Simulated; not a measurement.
# Ta2N(OH)2 MXene monolayer: dipole of the cell against applied field, fitted and tested on a withheld row

System: Ta2N(OH)2 MXene monolayer, 2 H, 2 O, 2 Ta and 1 N in the cell. Cell as run: a = 3.243, b = 3.243, c = 24.638 Å, angles 90.0, 90.0, 120.0°, 7 atoms. From the study “Ta2N(OH)2 MXene monolayer in a perpendicular field”.

Method: plane-wave DFT, PBE-D3(BJ), built-in PAW; response to a field along the normal, atoms held. The program's warnings: vacuum below Fermi and xc potential rough in thin density. There is no gap over 0.03 eV, with or without the field. The first relaxation ran with spin and lost its moment, and the later runs have none; other magnetic states were not tried. Spin-orbit coupling is left out, which matters for the bands of elements this heavy.

Results; the value marked ? is withheld:

```
applied field (V/Å)  dipole of the cell (e·Å)
              -0.05                         ?
                  0                    0.0000
               0.05                    0.0290
                0.1                    0.0580
                0.2                    0.1162
                0.3                    0.1748
```

**Question.** Choose a law, fit it, and give the withheld dipole of the cell (applied field = -0.05 V/Å).

**Law.** In a weak field the induced dipole is proportional to the field, so the points should lie on a straight line whose intercept is the permanent dipole. In symbols, p = c0 + c1 F, with dipole of the cell in e·Å.

**Fit.** Least squares on 5 rows: the means are 0.13 for F and 0.0756 for the value; the sums about the means are Sxx = 0.058 and Sxy = 0.03379. So c1 = Sxy/Sxx = 0.582586 and c0 = 0.0756 − c1 × 0.13 = -1.3621e-4.

```
applied field (V/Å)  computed       fit  computed − fit
                  0    0.0000  -0.00014         0.00014
               0.05    0.0290   0.02899         0.00001
                0.1    0.0580   0.05812        -0.00012
                0.2    0.1162   0.11638        -0.00018
                0.3    0.1748   0.17464         0.00016
```

The slope, 0.583 e Å²/V, is the response of the cell; times 14.40 eV Å it is a polarisability volume α of 8.39 Å³. Over the cell's area of 9.107 Å², 4πα/A = 11.6 Å, which in a slab model is d (1 − 1/ε).

**Prediction.** At applied field = -0.05 V/Å the law predicts -0.02927 e·Å. The computed value is -0.0290 e·Å, 0.00027 above the prediction. The row lies beyond the fitted rows, so this is an extrapolation. The miss is 2 times the rms residual of the fit, 0.00014.

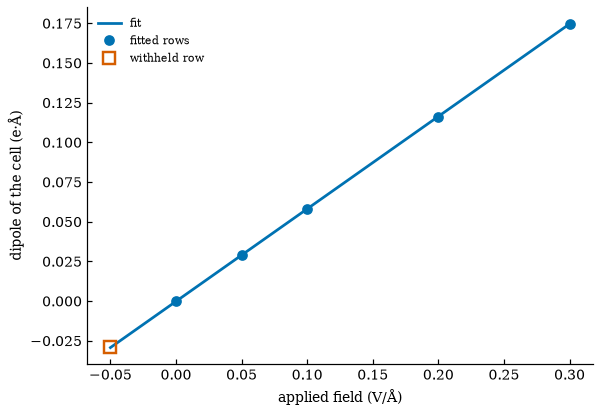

The rows, the fitted law and the withheld row.

Wall times in the study that this comes from, which may hold more runs than are used here (PBE-D3(BJ), Ta2H2NO2, 7 atoms, k-mesh 18×18×1, cutoff 420 eV), all on 4 threads of Intel Xeon Platinum 8259CL at 2.50GHz (Skylake/Cascade Lake), shared host:

| run | runs | wall time |
| --- | --- | --- |
| SCF, bands and DOS | 2 | 54 to 59 s each |
| SCF and bands | 4 | 15 s each |

[Logs are printed without paths, hosts, clocks, repeated set-up lines and the standing remarks that a program may print on its own settings, such as how far it seeks lower states.]

[Hosts, paths, dates, database ids (printed as entryN), source tags and the programs' standing remarks are cut or masked in the printed files.]

[Maps of the electrostatic potential energy from the program leave out the sawtooth potential of an applied field or a dipole correction, so their vacuum need not be flat; planar profiles and work functions include it.]
